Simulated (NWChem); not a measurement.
Run report: CH5ClGe, single-point calculation

The run: single-point calculation of CH5ClGe, SMILES [H][Ge]([H])([CH3])[Cl]. Method and program: LR-CCSD(T)/6-31G, RHF (NWChem 7.3.0).

The geometry comes from this level: GFN2-xTB.

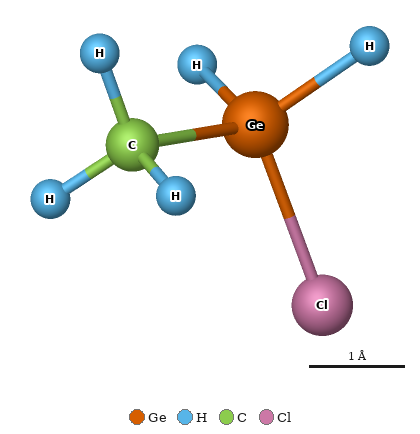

*The structure (ball-and-stick view, seen at a tilt). Sticks mark near contacts.*

Bond lengths as drawn: Cl–Ge 2.10 Å, C–Ge 1.97 Å, C–H 1.09 Å and Ge–H 1.51 Å.

Input:
```
start ch5clge
title "CH5ClGe lr-ccsd(t)"
memory total 2200 mb
charge 0

geometry noautosym nocenter noautoz
 Ge    0.483850   -0.678830    0.346630
 H     0.506980   -0.747660    1.856740
 H     1.912190   -0.767860   -0.140000
 C    -0.455050    0.916670   -0.329980
 H    -0.006740    1.828520    0.052960
 H    -1.499870    0.894640   -0.028830
 H    -0.415750    0.944310   -1.416630
 Cl   -0.525610   -2.389780   -0.340890
end

basis spherical bse
 * library 6-31G
end

scf
 thresh 1e-07
 maxiter 100
 direct
 print low
end

tce
 scf
 lr-ccsd(t)
 freeze core 15
 maxiter 100
 thresh 0.0001
end

task tce
```

Command:
```bash
nwchem ch5clge.nw > ch5clge.out
```

The program's output:
```
Northwest Computational Chemistry Package (NWChem) 7.3.0
             --------------------------------------------------------

           Job information
           ---------------

    nwchem branch   = 7.3.0
    use scalapack   = T
    input           = ch5clge.nw
    prefix          = ch5clge.
    data base       = ./ch5clge.db
    status          = startup
    nproc           =        1

           Memory information
           ------------------

    heap     =     72089598 doubles =      550.0 Mbytes
    stack    =     72089595 doubles =      550.0 Mbytes
    global   =    144179200 doubles =     1100.0 Mbytes (distinct from heap & stack)
    total    =    288358393 doubles =     2200.0 Mbytes
    verify   = yes
    hardfail = no

           Directory information
           ---------------------

  0 permanent = .
  0 scratch   = .

                                NWChem Input Module
                                -------------------

                                CH5ClGe lr-ccsd(t)
                                ------------------

 Scaling coordinates for geometry "geometry" by  1.889725989
 (inverse scale =  0.529177249)

                             Geometry "geometry" -> ""
                             -------------------------

 Output coordinates in angstroms (scale by  1.889725989 to convert to a.u.)

  No.       Tag          Charge          X              Y              Z
 ---- ---------------- ---------- -------------- -------------- --------------
    1 Ge                  32.0000     0.48385000    -0.67883000     0.34663000
    2 H                    1.0000     0.50698000    -0.74766000     1.85674000
    3 H                    1.0000     1.91219000    -0.76786000    -0.14000000
    4 C                    6.0000    -0.45505000     0.91667000    -0.32998000
    5 H                    1.0000    -0.00674000     1.82852000     0.05296000
    6 H                    1.0000    -1.49987000     0.89464000    -0.02883000
    7 H                    1.0000    -0.41575000     0.94431000    -1.41663000
    8 Cl                  17.0000    -0.52561000    -2.38978000    -0.34089000

      Atomic Mass
      -----------

      Ge                73.921900
      H                  1.007825
      C                 12.000000
      Cl                34.968850

 Effective nuclear repulsion energy (a.u.)     273.4536206877

            Nuclear Dipole moment (a.u.)
            ----------------------------
        X                 Y               Z
 ---------------- ---------------- ----------------
     8.1529204216  -103.3620589385     6.8812293176

            XYZ format geometry
            -------------------
     8
 geometry
 Ge                    0.48385000    -0.67883000     0.34663000
 H                     0.50698000    -0.74766000     1.85674000
 H                     1.91219000    -0.76786000    -0.14000000
 C                    -0.45505000     0.91667000    -0.32998000
 H                    -0.00674000     1.82852000     0.05296000
 H                    -1.49987000     0.89464000    -0.02883000
 H                    -0.41575000     0.94431000    -1.41663000
 Cl                   -0.52561000    -2.38978000    -0.34089000

 ==============================================================================
                                internuclear distances
 ------------------------------------------------------------------------------
       center one      |      center two      | atomic units |  angstroms
 ------------------------------------------------------------------------------
    2 H                |   1 Ge               |     2.85699  |     1.51185
    3 H                |   1 Ge               |     2.85648  |     1.51159
    4 C                |   1 Ge               |     3.72470  |     1.97103
    5 H                |   4 C                |     2.05198  |     1.08586
    6 H                |   4 C                |     2.05522  |     1.08758
    7 H                |   4 C                |     2.05548  |     1.08771
    8 Cl               |   1 Ge               |     3.97249  |     2.10215
 ------------------------------------------------------------------------------
                         number of included internuclear distances:          7
 ==============================================================================

 ==============================================================================
                                 internuclear angles
 ------------------------------------------------------------------------------
        center 1       |       center 2       |       center 3       |  degrees
 ------------------------------------------------------------------------------
    2 H                |   1 Ge               |   3 H                |   107.72
    2 H                |   1 Ge               |   4 C                |   112.77
    2 H                |   1 Ge               |   8 Cl               |   107.28
    3 H                |   1 Ge               |   4 C                |   112.79
    3 H                |   1 Ge               |   8 Cl               |   107.49
    4 C                |   1 Ge               |   8 Cl               |   108.53
    1 Ge               |   4 C                |   5 H                |   111.22
    1 Ge               |   4 C                |   6 H                |   110.25
    1 Ge               |   4 C                |   7 H                |   110.26
    5 H                |   4 C                |   6 H                |   108.42
    5 H                |   4 C                |   7 H                |   108.42
    6 H                |   4 C                |   7 H                |   108.17
 ------------------------------------------------------------------------------
                            number of included internuclear angles:         12
 ==============================================================================

 Summary of "ao basis" -> "" (spherical)
 ------------------------------------------------------------------------------
       Tag                 Description            Shells   Functions and Types
 ---------------- ------------------------------  ------  ---------------------
 *                           6-31G                    on all atoms

                      Basis "ao basis" -> "ao basis" (spherical)
                      -----
  [basis functions not shown]

 Summary of "ao basis" -> "ao basis" (spherical)
 ------------------------------------------------------------------------------
       Tag                 Description            Shells   Functions and Types
 ---------------- ------------------------------  ------  ---------------------
 Ge                          6-31G                  11       27   5s4p2d
 H                           6-31G                   2        2   2s
 C                           6-31G                   5        9   3s2p
 Cl                          6-31G                   7       13   4s3p

                                 NWChem SCF Module
                                 -----------------

                                CH5ClGe lr-ccsd(t)

  ao basis        = "ao basis"
  functions       =    59
  atoms           =     8
  closed shells   =    30
  open shells     =     0
  charge          =   0.00
  wavefunction    = RHF
  input vectors   = atomic
  output vectors  = ./ch5clge.movecs
  use symmetry    = F
  symmetry adapt  = F

 Forming initial guess at       0.0s

 Starting SCF solution at       0.6s

       Final RHF  results
       ------------------

         Total SCF energy =  -2575.280971649163
      One-electron energy =  -4128.803721866469
      Two-electron energy =   1280.069129529574
 Nuclear repulsion energy =    273.453620687731

        Time for solution =      9.4s

                   NWChem Extensible Many-Electron Theory Module
                   ---------------------------------------------

              ======================================================
                   This portion of the program was automatically
                  generated by a Tensor Contraction Engine (TCE).
                  The development of this portion of the program
                 and TCE was supported by US Department of Energy,
                Office of Science, Office of Basic Energy Science.
                      TCE is a product of Battelle and PNNL.
              ======================================================

                                CH5ClGe lr-ccsd(t)

            General Information
            -------------------
      Number of processors :     1
         Wavefunction type : Restricted Hartree-Fock
          No. of electrons :    60
           Alpha electrons :    30
            Beta electrons :    30
           No. of orbitals :   118
            Alpha orbitals :    59
             Beta orbitals :    59
        Alpha frozen cores :    15
         Beta frozen cores :    15
     Alpha frozen virtuals :     0
      Beta frozen virtuals :     0
         Spin multiplicity : singlet
    Number of AO functions :    59
       Number of AO shells :    33
        Use of symmetry is : off
      Symmetry adaption is : off
         Schwarz screening : 0.10D-09

          Correlation Information
          -----------------------
          Calculation type : Coupled-cluster singles & doubles w/ perturbation
   Perturbative correction : locally renormalized (T)
            Max iterations :      100
        Residual threshold : 0.10D-03
     T(0) DIIS level shift : 0.00D+00
     L(0) DIIS level shift : 0.00D+00
     T(1) DIIS level shift : 0.00D+00
     L(1) DIIS level shift : 0.00D+00
     T(R) DIIS level shift : 0.00D+00
     T(I) DIIS level shift : 0.00D+00
   CC-T/L Amplitude update :  5-th order DIIS
                I/O scheme : Global Array Library
        L-threshold :  0.10D-03
        EOM-threshold :  0.10D-03
 no EOMCCSD initial starts read in
 TCE RESTART OPTIONS
 READ_INT:   F
 WRITE_INT:  F
 READ_TA:    F
 WRITE_TA:   F
 READ_XA:    F
 WRITE_XA:   F
 READ_IN3:   F
 WRITE_IN3:  F
 SLICE:      F
 D4D5:       F
 quantumc:   F
 qrotation:  F
 pwtce:      F
 qducc:      F
 nacto:                         0
 nrotv:                         0
 nrot:                          0

            Memory Information
            ------------------
          Available GA space size is     144175719 doubles
          Available MA space size is     144174932 doubles

 Maximum block size        24 doubles

 tile_dim =     15

 Block   Spin    Irrep     Size     Offset   Alpha
 -------------------------------------------------
   1    alpha     a     15 doubles       0       1
   2    beta      a     15 doubles      15       1
   3    alpha     a     14 doubles      30       3
   4    alpha     a     15 doubles      44       4
   5    beta      a     14 doubles      59       3
   6    beta      a     15 doubles      73       4

 Global array virtual files algorithm will be used

 Parallel file system coherency ......... OK

 Fock matrix recomputed
 1-e file size   =             1936
 1-e file name   = ./ch5clge.f1

 tce_ao2e: fast2e=1
 half-transformed integrals in memory

 2-e (intermediate) file size =        15727158
 2-e (intermediate) file name = ./ch5clge.v2i

 tce_mo2e: fast2e=1
 2-e integrals stored in memory

 2-e file size   =          5414777
 2-e file name   = ./ch5clge.v2
 T1-number-of-tasks                    2

 t1 file size   =              435
 t1 file name   = ./ch5clge.t1
 t1 file handle =       -999
 T2-number-of-boxes                    7

 t2 file size   =           331200
 t2 file name   = ./ch5clge.t2
 t2 file handle =       -996
CCSD iterations
 ---------------------------------------------------------
 Iter          Residuum       Correlation     Cpu    Wall
 ---------------------------------------------------------
NEW TASK SCHEDULING
CCSD_T1_NTS --- OK
CCSD_T2_NTS --- OK
    1   0.1717952874599  -0.3379545116140     0.2     0.2
    2   0.0447835884390  -0.3471744018831     0.2     0.2
    3   0.0168379897836  -0.3554949026524     0.2     0.2
    4   0.0071534016815  -0.3574587132219     0.2     0.2
    5   0.0031945769246  -0.3583413515163     0.2     0.2
 MICROCYCLE DIIS UPDATE:                    5                    5
    6   0.0005684545809  -0.3588943900681     0.2     0.2
    7   0.0002260188674  -0.3589171635048     0.2     0.2
    8   0.0001018461335  -0.3589163062673     0.2     0.2
    9   0.0000492736229  -0.3589154180606     0.2     0.2
 -----------------------------------------------------------------
 Iterations converged
 CCSD correlation energy / hartree =        -0.358915418060624
 CCSD total energy / hartree       =     -2575.639887067223754

 Singles contributions

 Doubles contributions
 LR-CCSD(T)

 LR-CCSD(T)IA correlation energy / hartree =        -0.364073663217858
 LR-CCSD(T)IA total energy / hartree       =     -2575.645045312381171

 LR-CCSD(T)IB correlation energy / hartree =        -0.363414128614271
 LR-CCSD(T)IB total energy / hartree       =     -2575.644385777777188

 LR-CCSD(T)IIA correlation energy / hartree =        -0.364519877329859
 LR-CCSD(T)IIA total energy / hartree       =     -2575.645491526493061

 LR-CCSD(T)IIB correlation energy / hartree =        -0.363860342726287
 LR-CCSD(T)IIB total energy / hartree       =     -2575.644831991889532

 LR-CCSD(T)IIIA correlation energy / hartree =        -0.365027129766680
 LR-CCSD(T)IIIA total energy / hartree       =     -2575.645998778929879

 LR-CCSD(T)IIIB correlation energy / hartree =        -0.364318165695271
 LR-CCSD(T)IIIB total energy / hartree       =     -2575.645289814858188

 Task  times  cpu:       48.2s     wall:       48.2s
 Total times  cpu:       48.3s     wall:       48.3s
```

Key numbers:

- outcome: converged
- total energy: −2575.645290 hartree
- SCF energy: −2575.280972 hartree
- CCSD energy: −2575.639887 hartree
- correlation energy: −0.364318 hartree
- basis functions: 59
- hardware: 1 thread of INTEL XEON PLATINUM @ 2.10GHz (Emerald Rapids), 24 GiB of memory available, shared host
- wall time: 49 s
- peak memory: 0.58 GiB

Settings chosen away from the usual ones: cc_conv set to 0.0001; max_iter set to 100 (from 60).
